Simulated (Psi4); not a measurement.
# CHClFGeN: single-point calculation

CHClFGeN, SMILES N#[C][GeH]([F])[Cl], computed with MP2/def2-SVP, RHF (Psi4 1.11).

The geometry comes from this level: PBE0-D4/def2-TZVP.

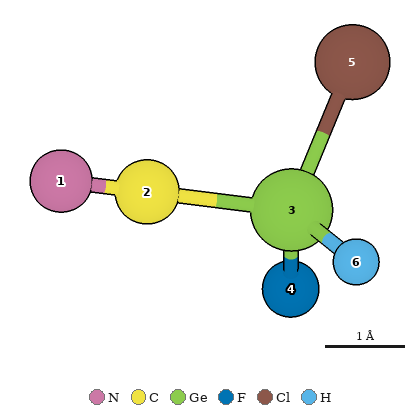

*The input geometry (ball-and-stick view, seen at a tilt; atoms are numbered from 1 in the order of the input). Sticks mark near contacts.*

Bond lengths as drawn: Cl–Ge 2.11 Å, C–Ge 1.91 Å, C–N 1.15 Å, F–Ge 1.72 Å and Ge–H 1.52 Å.

The input (job.dat)
```
memory 1.6 GB

molecule system {
  0 1
  N     -1.036900    -2.307000     0.030700
  C     -0.544000    -1.267300     0.040100
  Ge     0.237100     0.477900     0.107700
  F      1.896000     0.253800    -0.276600
  Cl    -0.627600     1.648100    -1.423900
  H      0.117300     1.130400     1.475800
  symmetry c1
}

set basis def2-SVP
set num_frozen_docc 17

energy("mp2")
```

Hardware: 1 thread of Intel Xeon (Granite Rapids), 64 GiB of memory available, shared host.

Run as:
```bash
psi4 -i job.dat -o job.out -n 1
```

Output
```
Psi4 1.11 release

    SCF Algorithm Type (re)set to DF.

   => Loading Basis Set <=

    Name: DEF2-SVP
    Role: ORBITAL
    Keyword: BASIS

         ---------------------------------------------------------
                                   SCF
                              RHF Reference
                        1 Threads,   1525 MiB Core
         ---------------------------------------------------------

  ==> Geometry <==

    Molecular point group: c1
    Full point group: C1

    Geometry (in Angstrom), charge = 0, multiplicity = 1:

       Center              X                  Y                   Z               Mass
    ------------   -----------------  -----------------  -----------------  -----------------
         N           -1.105794177654    -2.638876480622     0.319192877839    14.003074004430
         C           -0.612894177654    -1.599176480622     0.328592877839    12.000000000000
         GE           0.168205822346     0.146023519378     0.396192877839    73.921177761000
         F            1.827105822346    -0.078076480622     0.011892877839    18.998403162730
         CL          -0.696494177654     1.316223519378    -1.135407122161    34.968852682000
         H            0.048405822346     0.798523519378     1.764292877839     1.007825032230

  Running in c1 symmetry.

  Rotational constants: A =      0.12118  B =      0.06963  C =      0.05042 [cm^-1]
  Rotational constants: A =   3632.83780  B =   2087.59149  C =   1511.54754 [MHz]
  Nuclear repulsion =  429.988124813703280

  Charge       = 0
  Multiplicity = 1
  Electrons    = 72
  Nalpha       = 36
  Nbeta        = 36

  ==> Algorithm <==

  SCF Algorithm Type is DF.
  DIIS enabled.
  MOM disabled.
  Fractional occupation disabled.
  Guess Type is SAD.
  Energy threshold   = 1.00e-08
  Density threshold  = 1.00e-08
  Integral threshold = 1.00e-12

  ==> Primary Basis <==

  Basis Set: DEF2-SVP
    Blend: DEF2-SVP
    Number of shells: 41
    Number of basis functions: 97
    Number of Cartesian functions: 104
    Spherical Harmonics?: true
    Max angular momentum: 2

   => Loading Basis Set <=

    Name: (DEF2-SVP AUX)
    Role: JKFIT
    Keyword: DF_BASIS_SCF

  ==> Integral Setup <==

  DFHelper Memory: AOs need 0.049 GiB; user supplied 1.118 GiB.
  SCF_SUBTYPE=INCORE selected. In-core MEM_DF algorithm will be used.
  Using in-core AOs.

  ==> MemDFJK: Density-Fitted J/K Matrices <==

    J tasked:                   Yes
    K tasked:                   Yes
    wK tasked:                   No
    Memory [MiB]:              1144
    Algorithm:                 Core
    Schwarz Cutoff:           1E-12
    Mask sparsity (%):       4.0812
    Fitting Condition:        1E-10

   => Auxiliary Basis Set <=

  Basis Set: (DEF2-SVP AUX)
    Blend: DEF2-UNIVERSAL-JKFIT
    Number of shells: 179
    Number of basis functions: 641
    Number of Cartesian functions: 821
    Spherical Harmonics?: true
    Max angular momentum: 5

  Minimum eigenvalue in the overlap matrix is 3.9522294927E-03.
  Reciprocal condition number of the overlap matrix is 1.0026699639E-03.
    Using symmetric orthogonalization.

  ==> Pre-Iterations <==

  SCF Guess: Superposition of Atomic Densities via on-the-fly atomic UHF (no occupation information).

   -------------------------
    Irrep   Nso     Nmo
   -------------------------
     A         97      97
   -------------------------
    Total      97      97
   -------------------------

  ==> Iterations <==

                           Total Energy        Delta E     RMS |[F,P]|

   @DF-RHF iter SAD: -2721.92975527815997   -2.72193e+03   0.00000e+00
   @DF-RHF iter   1: -2725.75834374932674   -3.82859e+00   2.12556e-02 DIIS/ADIIS
   @DF-RHF iter   2: -2726.31723703088574   -5.58893e-01   1.59122e-02 DIIS/ADIIS
   @DF-RHF iter   3: -2726.70917606038893   -3.91939e-01   9.19273e-04 DIIS/ADIIS
   @DF-RHF iter   4: -2726.71236215705812   -3.18610e-03   3.68983e-04 DIIS/ADIIS
   @DF-RHF iter   5: -2726.71289689666492   -5.34740e-04   7.78572e-05 DIIS
   @DF-RHF iter   6: -2726.71296107577973   -6.41791e-05   3.82312e-05 DIIS
   @DF-RHF iter   7: -2726.71296822839258   -7.15261e-06   9.76911e-06 DIIS
   @DF-RHF iter   8: -2726.71296900426796   -7.75875e-07   2.10008e-06 DIIS
   @DF-RHF iter   9: -2726.71296904767678   -4.34088e-08   7.30333e-07 DIIS
   @DF-RHF iter  10: -2726.71296905803274   -1.03560e-08   3.81834e-07 DIIS
   @DF-RHF iter  11: -2726.71296906297357   -4.94083e-09   1.57631e-07 DIIS
   @DF-RHF iter  12: -2726.71296906386351   -8.89941e-10   3.65627e-08 DIIS
   @DF-RHF iter  13: -2726.71296906389443   -3.09228e-11   1.00354e-08 DIIS
   @DF-RHF iter  14: -2726.71296906389580   -1.36424e-12   3.35937e-09 DIIS
  Energy and wave function converged.

  ==> Post-Iterations <==

    Orbital Energies [Eh]
    ---------------------

    Doubly Occupied:

       1A   -405.321122     2A   -104.827689     3A    -52.244399
       4A    -46.346446     5A    -46.346098     6A    -46.345449
       7A    -26.296728     8A    -15.616240     9A    -11.291979
      10A    -10.591387    11A     -8.065956    12A     -8.063056
      13A     -8.063006    14A     -7.305868    15A     -5.285883
      16A     -5.285021    17A     -5.282546    18A     -1.771908
      19A     -1.762438    20A     -1.758148    21A     -1.755710
      22A     -1.755105    23A     -1.551348    24A     -1.237728
      25A     -1.127820    26A     -0.832169    27A     -0.704318
      28A     -0.678022    29A     -0.669001    30A     -0.619328
      31A     -0.573495    32A     -0.559686    33A     -0.514034
      34A     -0.506136    35A     -0.497944    36A     -0.493451

    Virtual:

      37A      0.082302    38A      0.097085    39A      0.142714
      40A      0.187503    41A      0.208336    42A      0.232108
      43A      0.291703    44A      0.350545    45A      0.400409
      46A      0.486782    47A      0.552875    48A      0.560432
      49A      0.608987    50A      0.611895    51A      0.702186
      52A      0.742704    53A      0.761271    54A      0.789251
      55A      0.837693    56A      0.864621    57A      0.908116
      58A      0.946366    59A      1.028671    60A      1.032435
      61A      1.061122    62A      1.087501    63A      1.110774
      64A      1.134034    65A      1.162827    66A      1.209986
      67A      1.223459    68A      1.230447    69A      1.416165
      70A      1.518998    71A      1.557674    72A      1.583119
      73A      1.630997    74A      1.779235    75A      1.811859
      76A      1.867840    77A      1.892622    78A      1.976859
      79A      2.004056    80A      2.069775    81A      2.132232
      82A      2.565890    83A      2.573412    84A      2.639057
      85A      2.730069    86A      2.785459    87A      2.806672
      88A      2.916845    89A      3.095238    90A      3.201456
      91A      3.208949    92A      3.463456    93A      3.468129
      94A      3.513101    95A      3.527193    96A      3.698947
      97A      3.898018

    Final Occupation by Irrep:
              A
    DOCC [    36 ]
    NA   [    36 ]
    NB   [    36 ]

  @DF-RHF Final Energy: -2726.71296906389580

   => Energetics <=

    Nuclear Repulsion Energy =            429.9881248137032799
    One-Electron Energy =               -4649.5088686909539319
    Two-Electron Energy =                1492.8077748133548539
    Total Energy =                      -2726.7129690638957982

Computation Completed

Properties will be evaluated at   0.000000,   0.000000,   0.000000 [a0]

Properties computed using the SCF density matrix

 Multipole Moments:

 ------------------------------------------------------------------------------------
     Multipole            Electronic (a.u.)      Nuclear  (a.u.)        Total (a.u.)
 ------------------------------------------------------------------------------------

 L = 1.  Multiply by 2.5417464519 to convert [e a0] to [Debye]
 Dipole X            :          2.5168833           -2.6142108           -0.0973275
 Dipole Y            :          2.7632390           -1.7438517            1.0193873
 Dipole Z            :          1.7046078           -1.0327595            0.6718483
 Magnitude           :                                                    1.2247461

 ------------------------------------------------------------------------------------

	total time  =          1 seconds =       0.02 minutes

  //>>>>>>>>>>>>>>>>>>>>>>>>>>>>>>>>>>>//
  //               DFMP2               //
  //<<<<<<<<<<<<<<<<<<<<<<<<<<<<<<<<<<<//

   => Loading Basis Set <=

    Name: (DEF2-SVP AUX)
    Role: RIFIT
    Keyword: DF_BASIS_MP2

	 --------------------------------------------------------
	                          DF-MP2
	      2nd-Order Density-Fitted Moller-Plesset Theory
	              RMP2 Wavefunction,   1 Threads

	 --------------------------------------------------------

   => Auxiliary Basis Set <=

  Basis Set: (DEF2-SVP AUX)
    Blend: DEF2-SVP-RI
    Number of shells: 107
    Number of basis functions: 347
    Number of Cartesian functions: 417
    Spherical Harmonics?: true
    Max angular momentum: 4

	 --------------------------------------------------------
	                 NBF =    97, NAUX =   347
	 --------------------------------------------------------
	   CLASS    FOCC     OCC    AOCC    AVIR     VIR    FVIR
	   PAIRS      17      36      19      61      61       0
	 --------------------------------------------------------

	-----------------------------------------------------------
	 ==================> DF-MP2 Energies <====================
	-----------------------------------------------------------
	 Reference Energy          =   -2726.7129690638957982 [Eh]
	 Singles Energy            =      -0.0000000000000000 [Eh]
	 Same-Spin Energy          =      -0.2311094726642799 [Eh]
	 Opposite-Spin Energy      =      -0.5836951169526110 [Eh]
	 Correlation Energy        =      -0.8148045896168910 [Eh]
	 Total Energy              =   -2727.5277736535126678 [Eh]
	-----------------------------------------------------------
	 ================> DF-SCS-MP2 Energies <==================
	-----------------------------------------------------------
	 SCS Same-Spin Scale       =       0.3333333333333333 [-]
	 SCS Opposite-Spin Scale   =       1.2000000000000000 [-]
	 SCS Same-Spin Energy      =      -0.0770364908880933 [Eh]
	 SCS Opposite-Spin Energy  =      -0.7004341403431332 [Eh]
	 SCS Correlation Energy    =      -0.7774706312312265 [Eh]
	 SCS Total Energy          =   -2727.4904396951269518 [Eh]
	-----------------------------------------------------------

	total time  =          0 seconds =       0.00 minutes

    Psi4 run time: 0:00:01.67
```

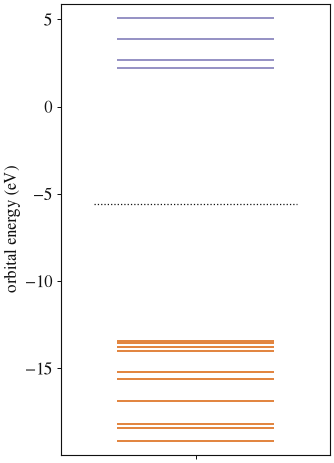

*Orbital energies near the frontier (SCF reference); the dotted line parts filled from empty levels, and levels within 0.02 eV of each other stand side by side.*

Highest filled −13.43 eV, lowest empty 2.24 eV, 15.67 eV apart.

Results in brief

```json
{"quantity": "outcome", "value": "converged"}
{"quantity": "total energy", "value": "−2727.527774 hartree"}
{"quantity": "SCF energy", "value": "−2726.712969 hartree"}
{"quantity": "MP2 energy", "value": "−2727.527774 hartree"}
{"quantity": "correlation energy", "value": "−0.814805 hartree"}
{"quantity": "basis functions", "value": "97"}
{"quantity": "HOMO of the SCF reference", "value": "−13.43 eV"}
{"quantity": "LUMO of the SCF reference", "value": "2.24 eV"}
{"quantity": "wall time", "value": "2.7 s"}
{"quantity": "peak memory", "value": "0.25 GiB"}
```
